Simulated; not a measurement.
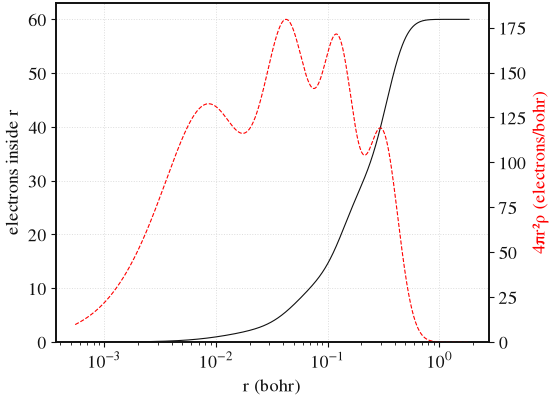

The U³²⁺ ion in the configuration [Kr] 4d10 4f14. All numbers are computed, not measured: scalar-relativistic Kohn-Sham, PBEsol, spin-polarised, spherical densities, finite nucleus (the in-house radial solver).

The plot shows the number of electrons inside radius r (solid) and the radial density 4πr²ρ (dashed).

### What does the plot show?

The count levels off at 60 electrons. Half of them lie within 0.209 bohr, 90 % within 0.447 bohr and 99 % within 0.649 bohr. The radial density has minima at 0.0173, 0.0755 and 0.215 bohr, where the count stands at 1.8, 10.9 and 30.6; these part the shells that the density resolves.

Time and hardware: the run behind this took 0.23 s of wall time on one thread (processor not recorded).
